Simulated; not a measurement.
# A breaking trace: C4, between Ag (111) faces with pyramids, part 5 of 5

Aim: conductance and force as the electrodes are drawn apart.

DFT PBE, plane waves, PAW; relaxation of a junction, electrodes held but for their tips (the session's first sound run).

So far, conductance (G₀): step 3 (transmission between the leads, displacement 0 Å) 0.0242; step 5 (displacement 0.4 Å) 0.0178; step 7 (displacement 0.8 Å) 0.0124; step 9 (displacement 1.2 Å) 0.00763.

## Step 10: Relaxation of the scattering region, displacement 1.7 Å

This step: DFT PBE, plane waves, PAW; relaxation of a junction, electrodes held but for their tips.

The electrodes are moved to a displacement of 1.7 Å, starting from the last relaxed geometry, with the added length put in thirds behind each tip atom and into one gap between the tips; the free atoms then relax.

The cell differs from the one that the last finished run ended in (c 30.458 → 30.958 Å).

input.yaml reads:

```yaml
crystal:
  lattice:
    - [8.8034794258, 0.0, 0.0]
    - [4.4017397129, 7.6240368244, 0.0]
    - [0.0, 0.0, 30.9575920478]
  atoms:
    - { symbol: Ag, position: [0.722222222, 0.722222222, 0.0] }
    - { symbol: Ag, position: [0.722222222, 0.055555556, 0.0] }
    - { symbol: Ag, position: [0.722222222, 0.388888889, 0.0] }
    - { symbol: Ag, position: [0.055555556, 0.722222222, 0.0] }
    - { symbol: Ag, position: [0.055555556, 0.055555556, 0.0] }
    - { symbol: Ag, position: [0.055555556, 0.388888889, 0.0] }
    - { symbol: Ag, position: [0.388888889, 0.722222222, 0.0] }
    - { symbol: Ag, position: [0.388888889, 0.055555556, 0.0] }
    - { symbol: Ag, position: [0.388888889, 0.388888889, 0.0] }
    - { symbol: Ag, position: [0.833333333, 0.833333333, 0.077396317] }
    - { symbol: Ag, position: [0.833333333, 0.166666667, 0.077396317] }
    - { symbol: Ag, position: [0.833333333, 0.5, 0.077396317] }
    - { symbol: Ag, position: [0.166666667, 0.833333333, 0.077396317] }
    - { symbol: Ag, position: [0.166666667, 0.166666667, 0.077396317] }
    - { symbol: Ag, position: [0.166666667, 0.5, 0.077396317] }
    - { symbol: Ag, position: [0.5, 0.833333333, 0.077396317] }
    - { symbol: Ag, position: [0.5, 0.166666667, 0.077396317] }
    - { symbol: Ag, position: [0.5, 0.5, 0.077396317] }
    - { symbol: Ag, position: [0.944444444, 0.944444444, 0.154792635] }
    - { symbol: Ag, position: [0.944444444, 0.277777778, 0.154792635] }
    - { symbol: Ag, position: [0.944444444, 0.611111111, 0.154792635] }
    - { symbol: Ag, position: [0.277777778, 0.944444444, 0.154792635] }
    - { symbol: Ag, position: [0.277777778, 0.277777778, 0.154792635] }
    - { symbol: Ag, position: [0.277777778, 0.611111111, 0.154792635] }
    - { symbol: Ag, position: [0.611111111, 0.944444444, 0.154792635] }
    - { symbol: Ag, position: [0.611111111, 0.277777778, 0.154792635] }
    - { symbol: Ag, position: [0.611111111, 0.611111111, 0.154792635] }
    - { symbol: Ag, position: [0.393973278, 0.393973278, 0.231399427] }
    - { symbol: Ag, position: [0.712053445, 0.393973278, 0.231399427] }
    - { symbol: Ag, position: [0.393973278, 0.712053445, 0.231399427] }
    - { symbol: Ag, position: [0.5, 0.5, 0.327743521] }
    - { symbol: C, position: [0.5, 0.5, 0.395916377] }
    - { symbol: C, position: [0.5, 0.5, 0.436536281] }
    - { symbol: C, position: [0.5, 0.5, 0.486067402] }
    - { symbol: C, position: [0.5, 0.5, 0.526687306] }
    - { symbol: Ag, position: [0.5, 0.5, 0.594860161] }
    - { symbol: Ag, position: [0.606026722, 0.606026722, 0.691204255] }
    - { symbol: Ag, position: [0.287946555, 0.606026722, 0.691204255] }
    - { symbol: Ag, position: [0.606026722, 0.287946555, 0.691204255] }
    - { symbol: Ag, position: [0.388888889, 0.388888889, 0.767811048] }
    - { symbol: Ag, position: [0.388888889, 0.722222222, 0.767811048] }
    - { symbol: Ag, position: [0.388888889, 0.055555556, 0.767811048] }
    - { symbol: Ag, position: [0.722222222, 0.388888889, 0.767811048] }
    - { symbol: Ag, position: [0.722222222, 0.722222222, 0.767811048] }
    - { symbol: Ag, position: [0.722222222, 0.055555556, 0.767811048] }
    - { symbol: Ag, position: [0.055555556, 0.388888889, 0.767811048] }
    - { symbol: Ag, position: [0.055555556, 0.722222222, 0.767811048] }
    - { symbol: Ag, position: [0.055555556, 0.055555556, 0.767811048] }
    - { symbol: Ag, position: [0.5, 0.5, 0.845207365] }
    - { symbol: Ag, position: [0.5, 0.833333333, 0.845207365] }
    - { symbol: Ag, position: [0.5, 0.166666667, 0.845207365] }
    - { symbol: Ag, position: [0.833333333, 0.5, 0.845207365] }
    - { symbol: Ag, position: [0.833333333, 0.833333333, 0.845207365] }
    - { symbol: Ag, position: [0.833333333, 0.166666667, 0.845207365] }
    - { symbol: Ag, position: [0.166666667, 0.5, 0.845207365] }
    - { symbol: Ag, position: [0.166666667, 0.833333333, 0.845207365] }
    - { symbol: Ag, position: [0.166666667, 0.166666667, 0.845207365] }
    - { symbol: Ag, position: [0.611111111, 0.611111111, 0.922603683] }
    - { symbol: Ag, position: [0.611111111, 0.944444444, 0.922603683] }
    - { symbol: Ag, position: [0.611111111, 0.277777778, 0.922603683] }
    - { symbol: Ag, position: [0.944444444, 0.611111111, 0.922603683] }
    - { symbol: Ag, position: [0.944444444, 0.944444444, 0.922603683] }
    - { symbol: Ag, position: [0.944444444, 0.277777778, 0.922603683] }
    - { symbol: Ag, position: [0.277777778, 0.611111111, 0.922603683] }
    - { symbol: Ag, position: [0.277777778, 0.944444444, 0.922603683] }
    - { symbol: Ag, position: [0.277777778, 0.277777778, 0.922603683] }
kpoints:
  mp_grid: { grid: [2, 2, 1] }
scf:
  occupations: { method: fermi_dirac, width: 0.1 }
hamiltonian:
  xc: pbe
relax:
  constraints:
    - { sites: [0, 1, 2, 3, 4, 5, 6, 7, 8, 9, 10, 11, 12, 13, 14, 15, 16, 17, 18, 19, 20, 21, 22, 23, 24, 25, 26, 39, 40, 41, 42, 43, 44, 45, 46, 47, 48, 49, 50, 51, 52, 53, 54, 55, 56, 57, 58, 59, 60, 61, 62, 63, 64, 65] }
  f_tol: 0.05
  max_steps: 45
```

Started as:

```
$ dft run input.yaml --threads 16 --pin off --max-ram 61440MiB --backend cuda --events-out ev --progress --plain --runs-dir out --max-vram 78GiB
```

Numbers of over 12 decimals in the logs are rounded to 6 here.

What it wrote:

```text
[...]
Crystal: 66 atoms, lattice volume = 2077.813 Å³
Basis set: ecut = 420 eV, 40645 PW (Γ), exchange–correlation on 120×120×432 points (8 copies of the dense FFT grid, shifted against one another)
Bands: 717, of which v1, the nominal top of the filled ones, is band 597 counted from 1 (596 counted from 0)
Symmetry: 12 space group operations
[...]
k-points: 2 of 4
[...]
- { symbol: Ag, position: [0.166666667, 0.833333, 0.077396] }
[...]
- { symbol: C, position: [0.5, 0.500000, 0.398723] }
    - { symbol: C, position: [0.5, 0.500000, 0.439251] }
    - { symbol: C, position: [0.5, 0.500000, 0.483352] }
    - { symbol: C, position: [0.5, 0.500000, 0.523881] }
[...]
- { symbol: Ag, position: [0.944444, 0.277777778, 0.922604] }
    - { symbol: Ag, position: [0.277778, 0.611111111, 0.922604] }
    - { symbol: Ag, position: [0.277777778, 0.944444444, 0.922604] }
    - { symbol: Ag, position: [0.277778, 0.277777778, 0.922604] }
[key lines of the parts left out:]
SCF converged after 5 iterations
```

Wall time 7.2 s (1 × NVIDIA GB200 with 16 threads of Arm Neoverse V2, shared host); peak memory 1.7 GiB.

The largest force component on a free atom ends at 0.018 eV/Å, under the limit of 0.05. The apex atoms end 8.05 Å apart, and their nearest bridge atoms lie at 2.09 Å (Ag–C) and 2.09 Å (Ag–C).

## Step 11: Comparing the runs

Times are for 1 × NVIDIA GB200 with 16 threads of Arm Neoverse V2, shared host. The series side by side:

```
no.  displacement (Å)  energy at zero smearing less the lowest (eV)   time  memory (GiB)
  1                 0                                             0    5 s           1.6
  2               0.4                                        0.2592  5.1 s           1.7
  3               0.8                                        0.6190    6 s           1.6
  4               1.2                                         1.029  6.2 s           1.7
  5               1.7                                         1.516  7.2 s           1.7
```

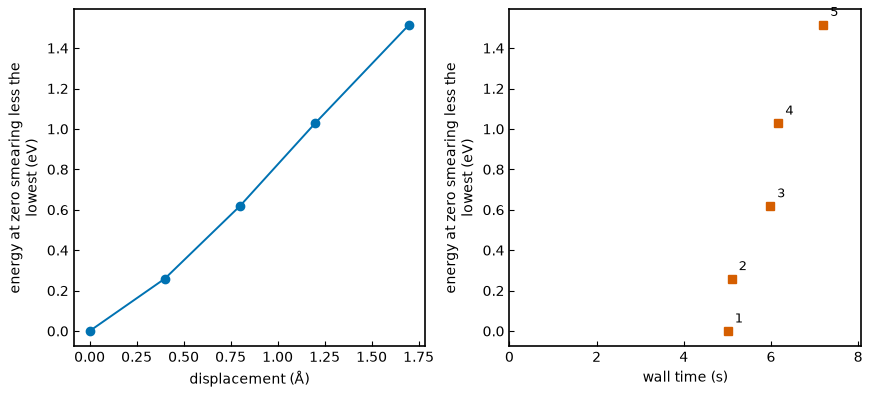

The series as plots; the last panel sets the first result against cost, with the runs numbered as in the table.

## Step 12: Transmission, displacement 1.7 Å

This step: DFT PBE, plane waves, PAW; transmission of a junction between electrodes.

The transmission is computed for this geometry in the same way.

input.yaml reads:

```yaml
crystal:
  lattice:
    - [8.8034794258, 0.0, 0.0]
    - [4.4017397129, 7.6240368244, 0.0]
    - [0.0, 0.0, 30.9575920478]
  atoms:
    - { symbol: Ag, position: [0.722222222, 0.722222222, -2.0e-10] }
    - { symbol: Ag, position: [0.722222222, 0.055555556, -2.0e-10] }
    - { symbol: Ag, position: [0.722222222, 0.388888889, -2.0e-10] }
    - { symbol: Ag, position: [0.055555556, 0.722222222, -2.0e-10] }
    - { symbol: Ag, position: [0.0555555557, 0.0555555557, -2.0e-10] }
    - { symbol: Ag, position: [0.0555555557, 0.3888888887, -2.0e-10] }
    - { symbol: Ag, position: [0.388888889, 0.722222222, -2.0e-10] }
    - { symbol: Ag, position: [0.3888888887, 0.0555555557, -2.0e-10] }
    - { symbol: Ag, position: [0.388888889, 0.388888889, -2.0e-10] }
    - { symbol: Ag, position: [0.8333333333, 0.8333333333, 0.0773963173] }
    - { symbol: Ag, position: [0.833333333, 0.166666667, 0.0773963173] }
    - { symbol: Ag, position: [0.833333333, 0.5, 0.0773963173] }
    - { symbol: Ag, position: [0.166666667, 0.833333333, 0.0773963173] }
    - { symbol: Ag, position: [0.1666666667, 0.1666666667, 0.0773963173] }
    - { symbol: Ag, position: [0.166666667, 0.5, 0.0773963173] }
    - { symbol: Ag, position: [0.5, 0.833333333, 0.0773963173] }
    - { symbol: Ag, position: [0.5, 0.166666667, 0.0773963173] }
    - { symbol: Ag, position: [0.5, 0.5, 0.0773963173] }
    - { symbol: Ag, position: [0.9444444443, 0.9444444443, 0.1547926348] }
    - { symbol: Ag, position: [0.944444444, 0.277777778, 0.1547926348] }
    - { symbol: Ag, position: [0.9444444443, 0.6111111113, 0.1547926348] }
    - { symbol: Ag, position: [0.277777778, 0.944444444, 0.1547926348] }
    - { symbol: Ag, position: [0.277777778, 0.277777778, 0.1547926348] }
    - { symbol: Ag, position: [0.277777778, 0.611111111, 0.1547926348] }
    - { symbol: Ag, position: [0.6111111113, 0.9444444443, 0.1547926348] }
    - { symbol: Ag, position: [0.611111111, 0.277777778, 0.1547926348] }
    - { symbol: Ag, position: [0.611111111, 0.611111111, 0.1547926348] }
    - { symbol: Ag, position: [0.3936892013, 0.3936892013, 0.2307749171] }
    - { symbol: Ag, position: [0.7126215974, 0.3936892013, 0.2307749171] }
    - { symbol: Ag, position: [0.3936892013, 0.7126215974, 0.2307749171] }
    - { symbol: Ag, position: [0.5, 0.5, 0.3312421559] }
    - { symbol: C, position: [0.5, 0.5, 0.3987231777] }
    - { symbol: C, position: [0.5, 0.5, 0.4392514737] }
    - { symbol: C, position: [0.5, 0.5, 0.4833522089] }
    - { symbol: C, position: [0.5, 0.5, 0.523880505] }
    - { symbol: Ag, position: [0.5, 0.5, 0.5913615267] }
    - { symbol: Ag, position: [0.6063107987, 0.6063107987, 0.6918287655] }
    - { symbol: Ag, position: [0.2873784026, 0.6063107987, 0.6918287655] }
    - { symbol: Ag, position: [0.6063107987, 0.2873784026, 0.6918287655] }
    - { symbol: Ag, position: [0.388888889, 0.388888889, 0.7678110478] }
    - { symbol: Ag, position: [0.388888889, 0.722222222, 0.7678110478] }
    - { symbol: Ag, position: [0.3888888887, 0.0555555557, 0.7678110478] }
    - { symbol: Ag, position: [0.722222222, 0.388888889, 0.7678110478] }
    - { symbol: Ag, position: [0.722222222, 0.722222222, 0.7678110478] }
    - { symbol: Ag, position: [0.722222222, 0.055555556, 0.7678110478] }
    - { symbol: Ag, position: [0.0555555557, 0.3888888887, 0.7678110478] }
    - { symbol: Ag, position: [0.055555556, 0.722222222, 0.7678110478] }
    - { symbol: Ag, position: [0.0555555557, 0.0555555557, 0.7678110478] }
    - { symbol: Ag, position: [0.5, 0.5, 0.8452073653] }
    - { symbol: Ag, position: [0.5, 0.833333333, 0.8452073653] }
    - { symbol: Ag, position: [0.5, 0.166666667, 0.8452073653] }
    - { symbol: Ag, position: [0.833333333, 0.5, 0.8452073653] }
    - { symbol: Ag, position: [0.8333333333, 0.8333333333, 0.8452073653] }
    - { symbol: Ag, position: [0.833333333, 0.166666667, 0.8452073653] }
    - { symbol: Ag, position: [0.166666667, 0.5, 0.8452073653] }
    - { symbol: Ag, position: [0.166666667, 0.833333333, 0.8452073653] }
    - { symbol: Ag, position: [0.1666666667, 0.1666666667, 0.8452073653] }
    - { symbol: Ag, position: [0.611111111, 0.611111111, 0.9226036828] }
    - { symbol: Ag, position: [0.6111111113, 0.9444444443, 0.9226036828] }
    - { symbol: Ag, position: [0.611111111, 0.277777778, 0.9226036828] }
    - { symbol: Ag, position: [0.9444444443, 0.6111111113, 0.9226036828] }
    - { symbol: Ag, position: [0.9444444443, 0.9444444443, 0.9226036828] }
    - { symbol: Ag, position: [0.944444444, 0.277777778, 0.9226036828] }
    - { symbol: Ag, position: [0.277777778, 0.611111111, 0.9226036828] }
    - { symbol: Ag, position: [0.277777778, 0.944444444, 0.9226036828] }
    - { symbol: Ag, position: [0.277777778, 0.277777778, 0.9226036828] }
kpoints:
  mp_grid: { grid: [4, 4, 1] }
scf:
  occupations: { method: fermi_dirac, width: 0.1 }
hamiltonian:
  xc: pbe
output:
  transmission:
    leads: [[57, 0]]
    e_range: [-0.42, 0.42]
    de: 0.035
    kmesh: [4, 4]
  write_potential: true
  write_density: true
  volumetric_format: npy
```

What it wrote:

```text
[...]
Crystal: 66 atoms, lattice volume = 2077.813 Å³
Basis set: ecut = 420 eV, 40645 PW (Γ)
Bands: 717, of which v1, the nominal top of the filled ones, is band 597 counted from 1 (596 counted from 0)
Symmetry: 12 space group operations
[...]
k-points: 4 of 16
[...]
transmission: 156 of 156 steps passed
[...]
SCF converged after 18 iterations
[...]
--- Transmission ---
  basis      : 583 plane waves across, 39 finite elements along
  points     : 4, standing for a mesh of 4 x 4
  on the GPU : 4 of these points
[...]
filled         : 6.5 meV over the level at which it is neutral
    channels       : 7.687500e0 a spin
[...]
junction   : crystal 0 to crystal 0, -0.50 to 28.06 Å
    transmission   : 2.675318e-3 a spin
[...]
resistance     : 2.7069e0 Ω µm² beyond half of each lead's own
```

Wall time 57 s (1 × NVIDIA GB200 with 16 threads); peak memory 6.1 GiB.

The conductance is 0.00320 G₀; the transmission at the nearest energy alone would give 0.00268 G₀, so T(E) varies within the thermal window. The conductance is 0.42 times that of the last run that gave one. The lead's Hamiltonian steps by 34.3 meV, which the program calls too much for a lead. The largest term of the program's error estimate is 60 %, from the steps of its leads' Hamiltonians or their offsets.

## Step 13: Comparing the runs

Times are for 1 × NVIDIA GB200 with 16 threads of Arm Neoverse V2, shared host. The series side by side:

```
no.  displacement (Å)  conductance at 300 K (G₀)  time  memory (GiB)
  1                 0                    0.02416  52 s           6.1
  2               0.4                    0.01777  52 s           6.4
  3               0.8                    0.01241  51 s           5.8
  4               1.2                   0.007631  56 s           6.1
  5               1.7                   0.003199  57 s           6.1
```

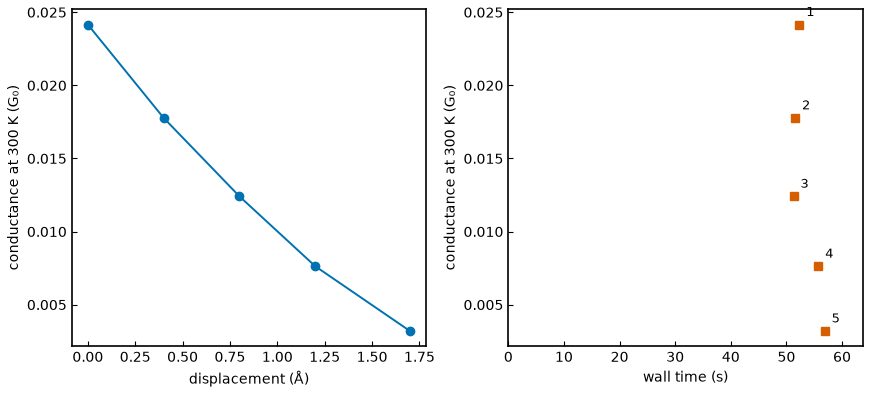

The series as plots; the last panel sets the first result against cost, with the runs numbered as in the table.

The runs together. The transmission by energy, zero at the Fermi level:

```
energy (eV)       0      0.4      0.8      1.2      1.7
     -0.385  0.0870   0.0293   0.0123  0.00584  0.00248
     -0.315    1.08    0.193   0.0573   0.0233  0.00942
     -0.280    1.25     1.25    0.245   0.0808   0.0327
     -0.245   0.321    0.697     1.88     1.18    0.692
     -0.210   0.139    0.171    0.211    0.209   0.0917
     -0.105  0.0401   0.0315   0.0227   0.0140  0.00579
      0.000  0.0228   0.0162   0.0107  0.00628  0.00267
      0.105  0.0189   0.0145   0.0103  0.00809  0.00497
      0.210  0.0149  0.00969  0.00607  0.00364  0.00210
      0.315  0.0113  0.00681  0.00459  0.00331  0.00176
      0.385  0.0115  0.00935  0.00721  0.00586  0.00554
```

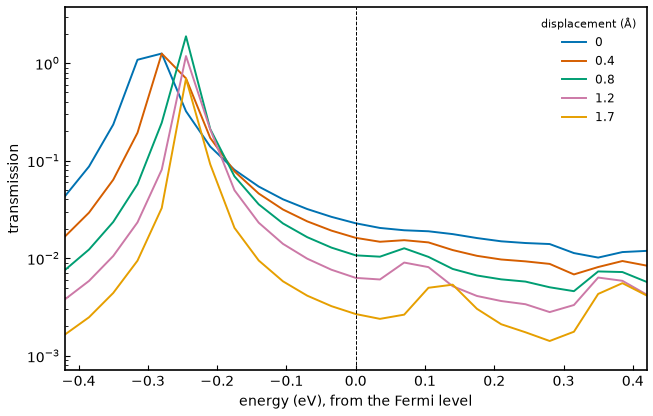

Transmission against energy.

## Step 14: What came out

```yaml
conductance_at_0_a: 0.0242 G₀
conductance_at_0p4_a: 0.0178 G₀
conductance_at_0p8_a: 0.0124 G₀
conductance_at_1p2_a: 0.00763 G₀
conductance_at_1p7_a: 0.00320 G₀
largest_mean_force_between_two_steps_from_the_relaxed_energies: 1.64 nN
```

In words: Along the trace the conductance goes from 0.0242 G₀ to 0.00320 G₀. The mean force, from the relaxations' energies at zero smearing, peaks at 1.64 nN between 0.8 and 1.2 Å, and it has not fallen to half of that by the last step, though the conductance drops by more than half in that step, so the contact may break within it. From the first step to the last, the distance that grows most is that between a tip atom and the electrode behind it, from 2.87 to 3.51 Å. Only 12 atoms are free, and every relaxation keeps 12 symmetry operations or more, which bars some slips and sideways moves. On the relaxations' thin mesh such forces are good to some tenths of a nN. Each step is relaxed from the one before without thermal motion; a real trace also samples thermal rearrangements. Transport is coherent and elastic here: the atoms are frozen, so scattering by vibrations plays no part. In 5 runs the program finds the step of the lead's Hamiltonian too large, so longer leads may change the transmission. One term of the program's error estimate for a conductance, of a junction or of the perfect wire, reaches 64 % in this session.

[Logs are printed without paths, hosts, clocks, repeated set-up lines and the standing remarks that a program may print on its own settings, such as how far it seeks lower states.]

[Hosts, paths, dates, database ids (printed as entryN), source tags and the programs' standing remarks are cut or masked in the printed files.]
